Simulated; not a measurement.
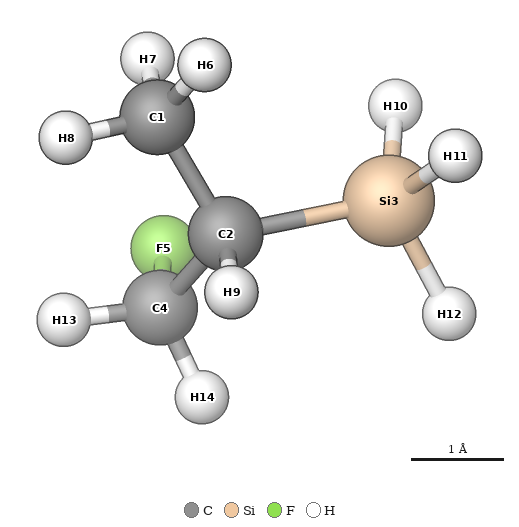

**Figure 1.** The input geometry of the first run (ball-and-stick view, seen at a tilt; atoms are numbered from 1 in the order of the input). Bond lengths as drawn: C–C 1.51 to 1.53 Å, C–F 1.39 Å, C–H 1.09 to 1.10 Å, C–Si 1.89 Å and H–Si 1.48 to 1.49 Å.

# Two runs on C$_{3}$H$_{9}$FSi

System: C$_{3}$H$_{9}$FSi, multiplicity 3.
Method of the first run: UKS SPW92/cc-pVTZ.

The geometry comes from this level: PBE0-D4/def2-TZVP. Text and figures count atoms from 1; the logs count them from 0 in places.

## Input file, the first run
```yaml
crystal:
  periodic: [false, false, false]
  atoms:
    - {symbol: C, position_ang: [-0.313310, -0.309733, 1.463576]}
    - {symbol: C, position_ang: [-0.153580, -0.428314, -0.050194]}
    - {symbol: Si, position_ang: [1.556626, 0.156968, -0.612864]}
    - {symbol: C, position_ang: [-1.263863, 0.275639, -0.795811]}
    - {symbol: F, position_ang: [-1.151602, 1.652365, -0.648003]}
    - {symbol: H, position_ang: [0.485116, -0.831924, 1.996036]}
    - {symbol: H, position_ang: [-0.291492, 0.736770, 1.775405]}
    - {symbol: H, position_ang: [-1.266065, -0.735802, 1.793261]}
    - {symbol: H, position_ang: [-0.213256, -1.486800, -0.338736]}
    - {symbol: H, position_ang: [1.867825, 1.509980, -0.086392]}
    - {symbol: H, position_ang: [2.577236, -0.794751, -0.094648]}
    - {symbol: H, position_ang: [1.631924, 0.174642, -2.099298]}
    - {symbol: H, position_ang: [-2.248484, -0.007293, -0.405665]}
    - {symbol: H, position_ang: [-1.230173, 0.058954, -1.867867]}
basis:
  gaussian: {orbitals: cc-pVTZ}
magnetization: {spin_polarized: true, initial_magnetization: 2}
hamiltonian: {xc: {name: SPW92}}
output: {forces: true}
```

Launched with:
```bash
dft run in.yaml --threads 4 --pin off --events-out ev --progress --plain --max-ram 10444MiB
```

Hardware: 4 threads of AMD EPYC, 23 GiB of memory available, shared host.

## Output (the first run)
```
Functional definition: SPW92
  exchange = slater_x
  correlation = pw_c
1453 factors; their error is unknown
mean field evaluation 1: about -13749.4763 eV, gradient 5.9e1 eV
mean field evaluation 2: about -13692.3126 eV, gradient 1.2e2 eV
mean field evaluation 4: about -13758.0937 eV, gradient 3.5e1 eV
mean field evaluation 8: about -13767.5125 eV, gradient 2.8e0 eV
mean field evaluation 16: about -13767.5218 eV, gradient 2.1e-1 eV
mean field evaluation 32: about -13765.0970 eV, gradient 1.3e1 eV
mean field evaluation 64: about -13767.5063 eV, gradient 8.0e-1 eV
mean field evaluation 96: about -13767.0697 eV, gradient 2.8e0 eV
mean field -13767.52233711 eV, -505.9471139269 hartree, gradient 7.1e-6 eV, S^2 2.001289; 10 other end points of the search recorded, 0 dependent functions left out
the calculation of the forces begins
reference -13767.52237859 eV, -505.9471154514 hartree; 26, 24 occupied and 254, 256 virtual orbitals, 1453 factors
Total energy: -13767.52237859 eV, -505.9471154514 hartree
Atom 0 at    -0.313310    -0.309733     1.463576 Å, force     1.719811     0.865308    -0.997863 eV/Å
Atom 1 at    -0.153580    -0.428314    -0.050194 Å, force    -5.193343    -0.587405     2.181875 eV/Å
Atom 2 at     1.556626     0.156968    -0.612864 Å, force     3.329680     1.259620    -0.819430 eV/Å
Atom 3 at    -1.263863     0.275639    -0.795811 Å, force     2.540583     1.628676    -0.139539 eV/Å
Atom 4 at    -1.151602     1.652365    -0.648003 Å, force    -0.578633    -0.460062     0.008464 eV/Å
Atom 5 at     0.485116    -0.831924     1.996036 Å, force     0.444765    -0.391687     0.197978 eV/Å
Atom 6 at    -0.291492     0.736770     1.775405 Å, force    -0.113328     0.380265     0.133306 eV/Å
Atom 7 at    -1.266065    -0.735802     1.793261 Å, force    -0.600892    -0.415014    -0.265030 eV/Å
Atom 8 at    -0.213256    -1.486800    -0.338736 Å, force     0.459445    -1.059882    -0.421859 eV/Å
Atom 9 at     1.867825     1.509980    -0.086392 Å, force    -0.437971     0.223524     0.300784 eV/Å
Atom 10 at     2.577236    -0.794751    -0.094648 Å, force    -0.350964    -0.567272     0.493187 eV/Å
Atom 11 at     1.631924     0.174642    -2.099298 Å, force    -0.797202    -0.196862    -0.389829 eV/Å
Atom 12 at    -2.248484    -0.007293    -0.405665 Å, force    -0.415461    -0.563123     0.418419 eV/Å
Atom 13 at    -1.230173     0.058954    -1.867867 Å, force    -0.006487    -0.116086    -0.700465 eV/Å
Dipole moment:    -0.466750    -0.116938     0.190469 e Å
```

The input of the second run differs as follows (lines with − go, lines with + come):
```diff
-  gaussian: {orbitals: cc-pVTZ}
+  gaussian: {orbitals: def2-TZVPD}
-hamiltonian: {xc: {name: SPW92}}
+hamiltonian: {xc: {name: PBEsol}}
```

What does this change do to the results?

The total energies belong to different models, so their difference says nothing on which is more stable or more accurate. The largest force goes from 5.664 to 5.234 eV/Å. The dipole moment goes from 2.49 to 1.63 D. The functional changes from SPW92 to PBEsol. The basis functions go from 280 to 275. On the same kind of shared host the second run took about 2 times as long.

## Output (the second run)
```
Functional definition: PBEsol
  exchange = pbesol_x
  correlation = pbesol_c
1453 factors; their error is unknown
mean field evaluation 1: about -13782.0305 eV, gradient 5.7e1 eV
mean field evaluation 2: about -13716.0613 eV, gradient 1.2e2 eV
mean field evaluation 4: about -13789.0793 eV, gradient 3.6e1 eV
mean field evaluation 8: about -13799.4879 eV, gradient 2.7e0 eV
mean field evaluation 16: about -13799.4906 eV, gradient 4.9e-2 eV
mean field evaluation 32: about -13799.4906 eV, gradient 1.5e-5 eV
mean field evaluation 64: about -13799.3718 eV, gradient 7.0e-1 eV
mean field evaluation 96: about -13798.7609 eV, gradient 1.8e0 eV
mean field -13799.49057530 eV, -507.1219250114 hartree, gradient 1.5e-5 eV, S^2 2.002031; 10 other end points of the search recorded, 0 dependent functions left out
the calculation of the forces begins
reference -13799.49063917 eV, -507.1219273589 hartree; 26, 24 occupied and 249, 251 virtual orbitals, 1453 factors
Total energy: -13799.49063917 eV, -507.1219273589 hartree
Atom 0 at    -0.313310    -0.309733     1.463576 Å, force     1.818968     0.912853    -0.686859 eV/Å
Atom 1 at    -0.153580    -0.428314    -0.050194 Å, force    -4.762199    -0.761601     2.033103 eV/Å
Atom 2 at     1.556626     0.156968    -0.612864 Å, force     3.092653     1.162465    -0.795023 eV/Å
Atom 3 at    -1.263863     0.275639    -0.795811 Å, force     2.382765     1.411399    -0.475458 eV/Å
Atom 4 at    -1.151602     1.652365    -0.648003 Å, force    -0.586988    -0.008012     0.027185 eV/Å
Atom 5 at     0.485116    -0.831924     1.996036 Å, force     0.363396    -0.390748     0.236860 eV/Å
Atom 6 at    -0.291492     0.736770     1.775405 Å, force    -0.116988     0.383106     0.174074 eV/Å
Atom 7 at    -1.266065    -0.735802     1.793261 Å, force    -0.629971    -0.463445    -0.235387 eV/Å
Atom 8 at    -0.213256    -1.486800    -0.338736 Å, force     0.467112    -1.024552    -0.418351 eV/Å
Atom 9 at     1.867825     1.509980    -0.086392 Å, force    -0.425323     0.221608     0.281807 eV/Å
Atom 10 at     2.577236    -0.794751    -0.094648 Å, force    -0.312141    -0.566184     0.464047 eV/Å
Atom 11 at     1.631924     0.174642    -2.099298 Å, force    -0.715847    -0.174046    -0.368858 eV/Å
Atom 12 at    -2.248484    -0.007293    -0.405665 Å, force    -0.471916    -0.591264     0.417278 eV/Å
Atom 13 at    -1.230173     0.058954    -1.867867 Å, force    -0.103521    -0.111579    -0.654418 eV/Å
Dipole moment:    -0.253092     0.110341     0.197598 e Å
```

## The two runs side by side

```csv
quantity,the first run,the second run
outcome,converged,converged
total energy (hartree),−505.947115,−507.121927
dipole moment (D),2.49,1.63
⟨S²⟩,2.001,2.002
largest force (eV/Å),5.664,5.234
basis functions,280,275
wall time (shared host),10 s,20 s
```
